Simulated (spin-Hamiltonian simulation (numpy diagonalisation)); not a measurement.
# Zero-field µSR signal of a muon near ¹⁹F

Without an applied field, a muon's spin precesses in the fields of nearby nuclear moments. The curve is computed for a muon at rest with two ¹⁹F nuclei 1.03 Å away that it sees at an angle of 119°, averaged over a powder.

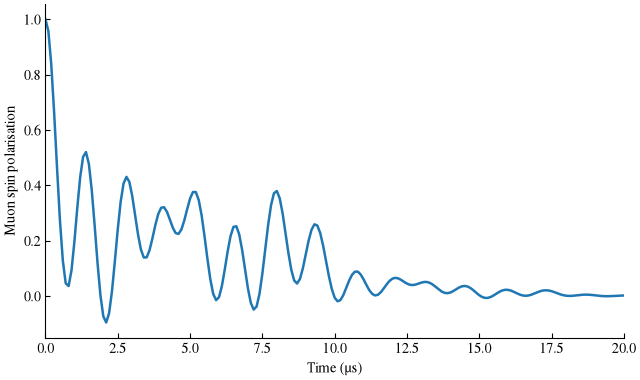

The polarisation first falls to 0.04 at 0.8 µs. The beat pattern contains several frequencies, the strongest near 0.75 and 0.63 MHz. They scale with the dipolar frequency (μ₀/4π) h γ_μ γ_n / r³, 0.330 MHz for the ¹⁹F nuclei, and so with 1/r³: the signal measures the distance to them. For this arrangement of nuclei a share of 0.31 doesn't oscillate. The whole curve is multiplied by a slow Gaussian damping (0.16 µs⁻¹) that stands for all other nuclei, so it tends to zero at long times.
